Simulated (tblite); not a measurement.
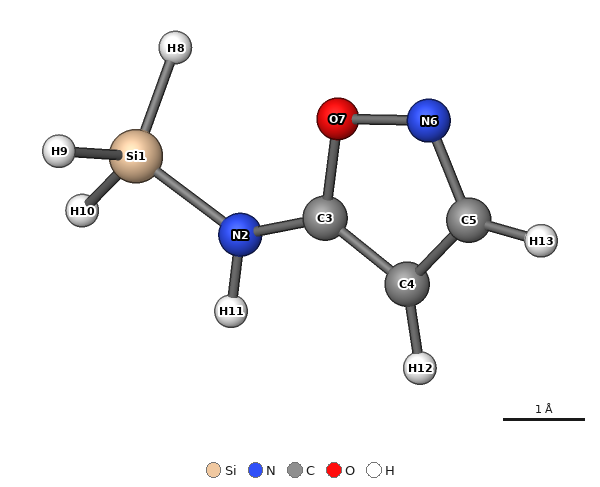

The input geometry (ball-and-stick view, seen at a tilt; atoms are numbered from 1 in the order of the input).

**C3H6N2OSi: geometry relaxation**

- system: C3H6N2OSi, SMILES [SiH3]Nc1ccno1
- method: GFN2-xTB geometry optimisation, gas phase (tblite 0.8.0)

**Input**
```
{"job": {"xc": "GFN2-xTB", "basis": "xTB", "kind": "relax"}, "charge": 0, "multiplicity": 1}
Si    -2.193400     0.873900     0.064700
N     -0.975800    -0.221900    -0.259200
C      0.366800    -0.185800    -0.013400
C      1.345800    -1.107000    -0.221000
C      2.518500    -0.475300     0.229900
N      2.279900     0.764800     0.655300
O      0.918800     0.952800     0.500500
H     -1.804800     2.220600    -0.423200
H     -2.475300     0.866000     1.520100
H     -3.396000     0.385100    -0.662000
H     -1.350200    -1.110600    -0.577000
H      1.234100    -2.113400    -0.609500
H      3.527300    -0.848800     0.252700
```

The first line tells a small driver script what to run in tblite; the rest is the geometry in Å.

Run on 1 CPU thread, shared host.

Run as:
```bash
OMP_NUM_THREADS=1 python <driver script> task.json out
```

**Log**
```
step      E/eV     max force
  0    -574.32173    2.972
  1    -574.44671    1.195
  2    -574.48273    0.631
  3    -574.49764    0.505
  4    -574.51133    0.373
  5    -574.52062    0.316
  6    -574.52665    0.182
  7    -574.53084    0.196
  8    -574.53379    0.170
  9    -574.53575    0.120
 10    -574.53752    0.111
 11    -574.53946    0.136
 12    -574.54150    0.161
 13    -574.54340    0.131
 14    -574.54509    0.121
 15    -574.54663    0.104
 16    -574.54815    0.159
 17    -574.54980    0.175
 18    -574.55154    0.135
 19    -574.55323    0.143
 20    -574.55478    0.137
 21    -574.55626    0.108
 22    -574.55770    0.104
 23    -574.55899    0.085
 24    -574.56016    0.108
 25    -574.56146    0.105
 26    -574.56298    0.106
 27    -574.56434    0.100
 28    -574.56508    0.061
 29    -574.56541    0.059
 30    -574.56569    0.053
 31    -574.56615    0.071
 32    -574.56675    0.077
 33    -574.56725    0.056
 34    -574.56749    0.030
 35    -574.56762    0.031
 36    -574.56773    0.033
 37    -574.56786    0.035
 38    -574.56801    0.038
 39    -574.56821    0.042
 40    -574.56849    0.056
 41    -574.56885    0.062
 42    -574.56917    0.051
 43    -574.56937    0.034
 44    -574.56951    0.032
 45    -574.56967    0.038
 46    -574.56985    0.039
 47    -574.57007    0.042
 48    -574.57029    0.045
 49    -574.57053    0.049
 50    -574.57079    0.049
 51    -574.57103    0.044
 52    -574.57126    0.060
 53    -574.57151    0.066
 54    -574.57184    0.059
 55    -574.57222    0.055
 56    -574.57252    0.042
 57    -574.57269    0.030
 58    -574.57282    0.031
 59    -574.57299    0.033
 60    -574.57325    0.037
 61    -574.57354    0.038
 62    -574.57374    0.029
 63    -574.57387    0.029
 64    -574.57397    0.026
 65    -574.57406    0.025
 66    -574.57416    0.025
 67    -574.57428    0.015
 68    -574.57431    0.015
 69    -574.57433    0.012
 70    -574.57434    0.010
 71    -574.57436    0.008
 72    -574.57437    0.008
 73    -574.57437    0.008
 74    -574.57438    0.006
 75    -574.57438    0.004
 76    -574.57438    0.004
 77    -574.57438    0.005
 78    -574.57439    0.007
 79    -574.57439    0.005
 80    -574.57439    0.002
```

**Trajectory as extended XYZ (Å, eV, eV/Å), 12 frames, from step=0 to step=80**
```
13
Properties=species:S:1:pos:R:3:forces:R:3 step=0 energy=-574.32173
Si   -2.1934    0.8739    0.0647   -1.8530   2.2290   0.6560
N    -0.9758   -0.2219   -0.2592    1.4050  -1.7240  -0.5650
C     0.3668   -0.1858   -0.0134   -0.4200   1.0940   0.2050
C     1.3458   -1.1070   -0.2210    0.4530  -0.8520  -0.0710
C     2.5185   -0.4753    0.2299    0.0560   1.3860   0.4160
N     2.2799    0.7648    0.6553   -0.5560  -1.6030  -0.6730
O     0.9188    0.9528    0.5005   -0.0770  -0.7040  -0.2050
H    -1.8048    2.2206   -0.4232   -0.0740  -0.4070   0.1720
H    -2.4753    0.8660    1.5201    0.0390   0.0830  -0.2530
H    -3.3960    0.3851   -0.6620    0.4120   0.0270   0.1470
H    -1.3502   -1.1106   -0.5770    0.7020  -0.0090   0.0240
H     1.2341   -2.1134   -0.6095    0.0870   0.4580   0.1630
H     3.5273   -0.8488    0.2527   -0.1720   0.0220  -0.0160
13
Properties=species:S:1:pos:R:3:forces:R:3 step=7 energy=-574.53084
Si   -2.2224    0.9325    0.0929    0.1180  -0.0570  -0.0060
N    -0.9813   -0.2396   -0.2771    0.0090  -0.0100   0.0010
C     0.3489   -0.1869   -0.0247    0.1560  -0.0180   0.0580
C     1.3420   -1.1238   -0.2121    0.0570   0.0360  -0.0210
C     2.5072   -0.4637    0.2257   -0.1080  -0.0340   0.0050
N     2.2397    0.7423    0.6410   -0.0370   0.0270   0.0010
O     0.8874    0.9251    0.4903   -0.0230   0.0960   0.0160
H    -1.7977    2.2325   -0.4141    0.0250  -0.0360   0.0710
H    -2.4827    0.8960    1.5336    0.0220   0.1010  -0.0060
H    -3.3600    0.3877   -0.6512    0.0180   0.0090   0.0110
H    -1.2490   -1.1544   -0.5917   -0.1010  -0.1290  -0.1080
H     1.2481   -2.1111   -0.6084   -0.0110  -0.0500  -0.0130
H     3.5155   -0.8359    0.2538   -0.1250   0.0640  -0.0080
13
Properties=species:S:1:pos:R:3:forces:R:3 step=14 energy=-574.54509
Si   -2.1936    0.9185    0.0996   -0.0120   0.0290  -0.0030
N    -0.9868   -0.2773   -0.2852   -0.0050   0.0090   0.0100
C     0.3404   -0.2019   -0.0286    0.0330   0.0000   0.0260
C     1.3425   -1.1244   -0.2149    0.0030  -0.0190  -0.0090
C     2.4916   -0.4483    0.2306    0.0080  -0.0300  -0.0120
N     2.2118    0.7550    0.6436   -0.0610   0.0020  -0.0130
O     0.8580    0.9209    0.4852   -0.0600   0.0290   0.0170
H    -1.7678    2.2220   -0.3805    0.0980   0.0480  -0.0520
H    -2.4625    0.9530    1.5337    0.0430  -0.0260   0.0940
H    -3.3351    0.3931   -0.6396   -0.0910  -0.0330  -0.0390
H    -1.2504   -1.1834   -0.6358   -0.0450   0.0040  -0.0260
H     1.2495   -2.1134   -0.6063    0.0460  -0.0540  -0.0170
H     3.4980   -0.8132    0.2560    0.0430   0.0420   0.0230
13
Properties=species:S:1:pos:R:3:forces:R:3 step=21 energy=-574.55626
Si   -2.1827    0.9247    0.1046    0.0710  -0.0250  -0.0020
N    -1.0084   -0.3071   -0.2846    0.0220  -0.0260  -0.0120
C     0.3208   -0.2350   -0.0311   -0.0170   0.0370  -0.0140
C     1.3450   -1.1349   -0.2189   -0.0370   0.0160   0.0270
C     2.4754   -0.4301    0.2335    0.0140   0.0030  -0.0060
N     2.1682    0.7666    0.6448   -0.0770  -0.0120   0.0100
O     0.8133    0.9001    0.4840   -0.0880   0.0170   0.0130
H    -1.6841    2.2073   -0.3786   -0.0230  -0.0260  -0.0500
H    -2.4034    0.9811    1.5525    0.0080  -0.0460  -0.0400
H    -3.3408    0.4006   -0.6262    0.0180   0.0840   0.0650
H    -1.2839   -1.1883   -0.6870    0.0060   0.0170   0.0270
H     1.2831   -2.1291   -0.6076    0.0240   0.0100  -0.0010
H     3.4932   -0.7554    0.2726    0.0800  -0.0490  -0.0170
13
Properties=species:S:1:pos:R:3:forces:R:3 step=29 energy=-574.56541
Si   -2.1427    0.9312    0.1079   -0.0160  -0.0190  -0.0110
N    -1.0252   -0.3459   -0.2977   -0.0020   0.0020  -0.0110
C     0.3002   -0.2669   -0.0376   -0.0120   0.0140   0.0050
C     1.3486   -1.1387   -0.2167   -0.0190   0.0080  -0.0220
C     2.4573   -0.4043    0.2442   -0.0010  -0.0140   0.0000
N     2.1129    0.7804    0.6623   -0.0020  -0.0190   0.0060
O     0.7559    0.8769    0.4917   -0.0010   0.0030   0.0110
H    -1.6202    2.1854   -0.4231   -0.0200  -0.0210   0.0140
H    -2.3366    0.9690    1.5584    0.0520   0.0220  -0.0170
H    -3.3494    0.4671   -0.5749   -0.0220   0.0160  -0.0090
H    -1.3128   -1.2116   -0.7218    0.0220  -0.0070   0.0260
H     1.3243   -2.1318   -0.6107   -0.0040   0.0000  -0.0130
H     3.4834   -0.7102    0.2758    0.0230   0.0140   0.0210
13
Properties=species:S:1:pos:R:3:forces:R:3 step=36 energy=-574.56773
Si   -2.1406    0.9255    0.1024   -0.0030   0.0100   0.0020
N    -1.0282   -0.3547   -0.3078   -0.0090  -0.0030  -0.0080
C     0.2959   -0.2702   -0.0406   -0.0180  -0.0110  -0.0030
C     1.3486   -1.1362   -0.2237   -0.0070   0.0010  -0.0050
C     2.4527   -0.4015    0.2479   -0.0050   0.0180   0.0210
N     2.0999    0.7777    0.6751    0.0140   0.0060   0.0110
O     0.7433    0.8708    0.5007    0.0140  -0.0170  -0.0070
H    -1.6167    2.1756   -0.4344   -0.0030   0.0020  -0.0110
H    -2.2921    0.9749    1.5567    0.0110   0.0080  -0.0050
H    -3.3675    0.4922   -0.5659    0.0190  -0.0240   0.0130
H    -1.3103   -1.2295   -0.7164    0.0000   0.0100   0.0100
H     1.3281   -2.1282   -0.6215    0.0000   0.0080  -0.0210
H     3.4826   -0.6960    0.2853   -0.0120  -0.0070   0.0050
13
Properties=species:S:1:pos:R:3:forces:R:3 step=43 energy=-574.56937
Si   -2.1321    0.9296    0.0983    0.0040  -0.0030   0.0030
N    -1.0321   -0.3575   -0.3201    0.0070  -0.0010   0.0020
C     0.2895   -0.2734   -0.0460    0.0140   0.0110  -0.0250
C     1.3472   -1.1317   -0.2324    0.0050  -0.0030  -0.0040
C     2.4436   -0.3999    0.2621    0.0050  -0.0010  -0.0340
N     2.0839    0.7743    0.6968    0.0040  -0.0150   0.0140
O     0.7287    0.8642    0.5091    0.0040  -0.0080   0.0250
H    -1.6176    2.1731   -0.4623   -0.0090   0.0000  -0.0190
H    -2.2396    0.9934    1.5547   -0.0160   0.0180   0.0130
H    -3.3656    0.4765   -0.5419   -0.0120  -0.0040   0.0160
H    -1.3186   -1.2406   -0.7055   -0.0050   0.0030  -0.0190
H     1.3353   -2.1122   -0.6580    0.0030  -0.0060   0.0140
H     3.4730   -0.6956    0.3031   -0.0030   0.0080   0.0150
13
Properties=species:S:1:pos:R:3:forces:R:3 step=50 energy=-574.57079
Si   -2.1271    0.9322    0.0987    0.0030  -0.0060  -0.0100
N    -1.0324   -0.3564   -0.3298    0.0120   0.0090   0.0120
C     0.2895   -0.2745   -0.0563    0.0210   0.0010   0.0320
C     1.3509   -1.1264   -0.2513    0.0110  -0.0020   0.0240
C     2.4416   -0.3999    0.2656   -0.0010  -0.0460   0.0170
N     2.0754    0.7630    0.7233   -0.0180  -0.0080  -0.0120
O     0.7219    0.8522    0.5266   -0.0170   0.0280  -0.0040
H    -1.6316    2.1662   -0.4996   -0.0070   0.0010  -0.0080
H    -2.2103    1.0245    1.5550   -0.0020   0.0110   0.0080
H    -3.3702    0.4592   -0.5060   -0.0290  -0.0020   0.0070
H    -1.3240   -1.2400   -0.7099    0.0010  -0.0020  -0.0310
H     1.3419   -2.1048   -0.6823    0.0140   0.0180  -0.0090
H     3.4700   -0.6948    0.3239    0.0110  -0.0040  -0.0250
13
Properties=species:S:1:pos:R:3:forces:R:3 step=58 energy=-574.57282
Si   -2.1304    0.9323    0.0955    0.0060   0.0020  -0.0080
N    -1.0300   -0.3527   -0.3332    0.0070   0.0040   0.0190
C     0.2920   -0.2753   -0.0544    0.0090  -0.0040   0.0290
C     1.3543   -1.1252   -0.2561    0.0100   0.0150  -0.0170
C     2.4424   -0.4105    0.2815   -0.0020  -0.0040  -0.0140
N     2.0741    0.7448    0.7569   -0.0160   0.0050  -0.0100
O     0.7224    0.8407    0.5506   -0.0190   0.0060   0.0160
H    -1.6685    2.1535   -0.5554   -0.0070   0.0070  -0.0070
H    -2.1781    1.0766    1.5491    0.0200  -0.0110  -0.0020
H    -3.3920    0.4327   -0.4489    0.0040  -0.0090  -0.0060
H    -1.3185   -1.2257   -0.7402    0.0090   0.0070  -0.0150
H     1.3555   -2.0882   -0.7204   -0.0140  -0.0010   0.0170
H     3.4723   -0.7025    0.3328   -0.0060  -0.0160  -0.0030
13
Properties=species:S:1:pos:R:3:forces:R:3 step=65 energy=-574.57406
Si   -2.1324    0.9333    0.0907   -0.0100   0.0030   0.0180
N    -1.0296   -0.3545   -0.3194   -0.0090   0.0020  -0.0050
C     0.2917   -0.2752   -0.0409   -0.0100   0.0040  -0.0070
C     1.3535   -1.1210   -0.2587   -0.0040  -0.0090   0.0020
C     2.4427   -0.4126    0.2818    0.0020   0.0090   0.0100
N     2.0758    0.7381    0.7702    0.0050   0.0010   0.0180
O     0.7223    0.8348    0.5733    0.0080   0.0040  -0.0040
H    -1.6954    2.1514   -0.5858   -0.0090  -0.0070  -0.0040
H    -2.1510    1.0965    1.5428    0.0090  -0.0030  -0.0100
H    -3.3980    0.4122   -0.4262    0.0220   0.0040  -0.0030
H    -1.3057   -1.2083   -0.7726   -0.0050  -0.0020  -0.0040
H     1.3517   -2.0816   -0.7264   -0.0140  -0.0200  -0.0050
H     3.4701   -0.7125    0.3291    0.0140   0.0140  -0.0070
13
Properties=species:S:1:pos:R:3:forces:R:3 step=72 energy=-574.57437
Si   -2.1305    0.9345    0.0907    0.0010  -0.0030   0.0040
N    -1.0304   -0.3553   -0.3200   -0.0020   0.0030  -0.0040
C     0.2904   -0.2766   -0.0397   -0.0040  -0.0010  -0.0010
C     1.3535   -1.1200   -0.2615   -0.0020  -0.0030   0.0000
C     2.4410   -0.4142    0.2870    0.0010   0.0040   0.0020
N     2.0713    0.7315    0.7849    0.0040   0.0060   0.0000
O     0.7185    0.8291    0.5842    0.0020  -0.0010   0.0040
H    -1.7097    2.1455   -0.6080   -0.0010   0.0060   0.0000
H    -2.1256    1.1105    1.5404    0.0020   0.0000  -0.0010
H    -3.3980    0.4044   -0.4092   -0.0010  -0.0010  -0.0010
H    -1.3054   -1.2028   -0.7856   -0.0010  -0.0020  -0.0010
H     1.3500   -2.0775   -0.7361    0.0010  -0.0080  -0.0010
H     3.4704   -0.7086    0.3307    0.0020   0.0000   0.0000
13
Properties=species:S:1:pos:R:3:forces:R:3 step=80 energy=-574.57439
Si   -2.1306    0.9346    0.0907    0.0000  -0.0010   0.0010
N    -1.0300   -0.3543   -0.3219   -0.0010   0.0000   0.0000
C     0.2905   -0.2768   -0.0396   -0.0010   0.0000  -0.0010
C     1.3533   -1.1209   -0.2604    0.0010   0.0000   0.0010
C     2.4411   -0.4142    0.2868    0.0010   0.0010   0.0000
N     2.0718    0.7320    0.7837    0.0000   0.0000  -0.0010
O     0.7188    0.8292    0.5838    0.0010  -0.0010  -0.0020
H    -1.7117    2.1480   -0.6055    0.0000   0.0010   0.0000
H    -2.1259    1.1093    1.5406    0.0010  -0.0010   0.0000
H    -3.3973    0.4041   -0.4107   -0.0020  -0.0010   0.0000
H    -1.3052   -1.2026   -0.7860   -0.0010   0.0010  -0.0010
H     1.3502   -2.0796   -0.7333   -0.0010   0.0020   0.0010
H     3.4707   -0.7084    0.3295    0.0010  -0.0010   0.0020
```

**Results in brief**

- outcome: converged
- total energy: −574.5744 eV
- peak memory: 0.18 GiB

Run time: the GFN2-xTB geometry optimisation behind this (13 atoms in its input) took 0.32 s of wall time on one thread of Arm Neoverse V2. The machine was shared with other jobs.
